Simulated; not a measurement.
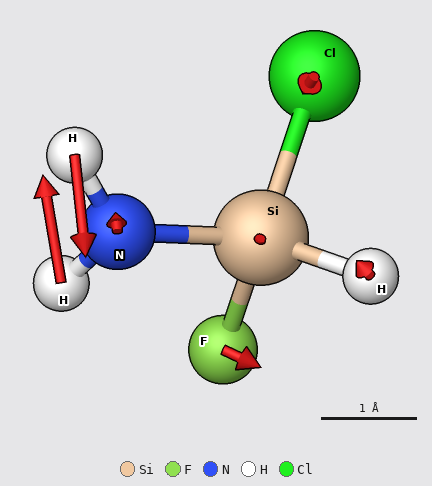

A relaxation of SiNH3ClF. The starting structure is drawn; red arrows show the displacements, at their true length. The two geometries are superimposed by the best rigid fit.

A ball-and-stick model, seen at a tilt.

The run was meant to prepare an end point of a later path (reaction) calculation, from a guessed geometry; whether the relaxed structure still is that end point isn't judged here.

These are results of UKS PBE0/6-31G* in the program, not measurements.

Input
```yaml
crystal:
  periodic: [false, false, false]
  atoms:
    - { symbol: Si, position_ang: [-0.489761, 0.383448, -0.037844] }
    - { symbol: F, position_ang: [-1.224389, -0.705693, -1.020655] }
    - { symbol: "N", position_ang: [1.062918, -0.280875, -0.164572] }
    - { symbol: H, position_ang: [0.885683, -1.180612, -0.607974] }
    - { symbol: H, position_ang: [-0.681985, 1.753705, -0.542528] }
    - { symbol: Cl, position_ang: [-1.339935, 0.325256, 1.834511] }
    - { symbol: H, position_ang: [1.787468, -0.295129, 0.538962] }
magnetization:
  spin_polarized: true
basis:
  gaussian: { orbitals: "6-31G*" }
hamiltonian:
  xc: pbe0
relax:
  f_tol: 0.03
  max_steps: 50
```

Launched with:
```bash
dft run input.yaml --threads 2 --pin off --max-ram 3072MiB --backend cpu --events-out ev --progress --plain --runs-dir out
```

What happened in the run?

Answer. The atom that moves furthest after the best rigid fit is H4 (1.17 Å). Largest moves by element: H 1.17 Å, F 0.46 Å, Cl 0.38 Å, N 0.25 Å, Si 0.10 Å. Some distances before and after: Si1–F2 1.641 → 1.606 Å, N3–H4 1.019 → 1.010 Å, Si1–Cl6 2.057 → 2.051 Å. Bond angles that change, for instance: Si1–N3–H4 102.7° → 122.1°, F2–Si1–N3 96.0° → 115.1°, N3–Si1–Cl6 115.8° → 107.7°. Over 23 accepted moves (26 points after the start) the energy falls by 24.5 kJ/mol. Largest force component: 0.93 eV/Å at the start, 0.028 eV/Å at the end. The line search rejected the trial steps at points 7, 11, 13 of the run, counted from 0. The run took 71 s on 2 threads of Arm Neoverse V1, on a shared host, peak memory 0.2 GiB.
